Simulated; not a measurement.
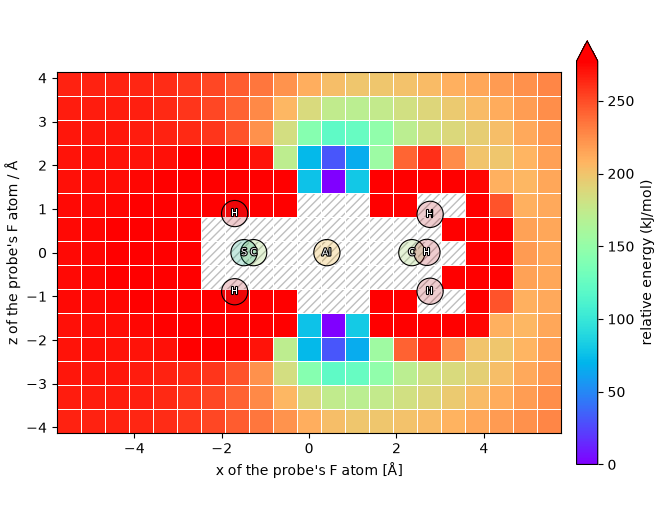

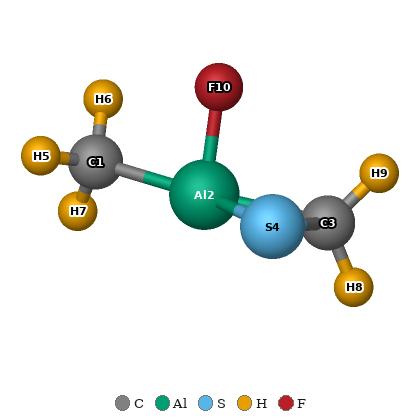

Energy landscape of C₂H₅AlS (SMILES [CH3][Al]1[CH2][S]1) with the probe F-. The probe is moved over the plane through the molecule's long axis and the normal of its main plane. Coordinates scanned: (1) x of the probe's F atom; (2) z of the probe's F atom. Nothing is relaxed (molecule and probe rigid). The scan uses a 21 × 15 grid. At 41 points there is no value (left out of the scan, as a rule where atoms come close). All energies are given in kJ/mol relative to the lowest grid point. Energies and slopes of some neighbouring points disagree (a jump in structure or state, or too coarse a mesh). All numbers below come from RHF/def2-SVPD.

The picture shows one coloured cell a grid point, labelled circles for the molecule's atoms, projected on the plane, one colour for all values above the top of the scale, hatched blanks where no value was computed. The second picture is the structure at the lowest point.

### Summarise what can be read from the map.

The lowest grid point is at x of the probe's F atom = 0.55 Å, z of the probe's F atom = 1.65 Å [nearest 1 Al at 1.66 Å]. The highest grid point, x of the probe's F atom = 3.30 Å, z of the probe's F atom = −0.55 Å [nearest 1 H at 0.75 Å], lies 2012 kJ/mol above the lowest.

Grid values (kJ/mol):

```tsv
z of the probe's F atom ↓, x of the probe's F atom →	−4.95	−3.85	−2.75	−1.65	−0.55	0.55	1.65	2.75	3.85	4.95
3.85	265	264	258	244	222	203	199	205	214	224
3.30	267	265	259	242	206	174	175	190	204	219
2.75	269	267	262	248	183	120	148	182	194	213
2.20	271	270	279	311	172	31	155	260	200	208
1.65	273	274	348	613	302	0	384	801	275	206
1.10	274	281	513	1408	1090	–	1096	–	491	210
0.55	275	290	722	–	–	–	–	–	751	216
0.00	275	294	826	–	–	–	–	–	843	220
−0.55	275	290	722	–	–	–	–	–	751	216
−1.10	274	281	513	1408	1090	–	1102	–	491	210
−1.65	273	274	348	613	302	0	388	811	275	206
−2.20	271	270	279	311	172	31	156	261	199	208
−2.75	269	267	262	248	183	120	148	182	194	213
−3.30	267	265	259	242	206	174	175	189	204	219
−3.85	265	264	258	244	222	203	199	205	214	224
```

The table holds every second grid line.

The input of one point:

```yaml
crystal:
  periodic: [false, false, false]
  atoms:
    - { symbol: C, position_ang: [2.3512, 0.074479, -6.1e-05] }
    - { symbol: Al, position_ang: [0.407228, -0.03671, 0.000128] }
    - { symbol: C, position_ang: [-1.268451, -0.977062, -3.8e-05] }
    - { symbol: S, position_ang: [-1.489977, 0.939293, -2.9e-05] }
    - { symbol: H, position_ang: [2.697085, 1.109811, 0.006137] }
    - { symbol: H, position_ang: [2.77017, -0.427364, 0.876417] }
    - { symbol: H, position_ang: [2.769035, -0.416218, -0.883387] }
    - { symbol: H, position_ang: [-1.703554, -1.412636, -0.89458] }
    - { symbol: H, position_ang: [-1.703731, -1.412654, 0.894415] }
    - { symbol: F, position_ang: [0.55, 0.0, 1.65] }
total_charge: -1
basis:
  gaussian: { orbitals: def2-SVPD }
hamiltonian:
  xc: hf
output:
  forces: true
```

Time for the 274 points that were run: 46 min on 1 thread of Arm Neoverse N1, with other jobs on the host.
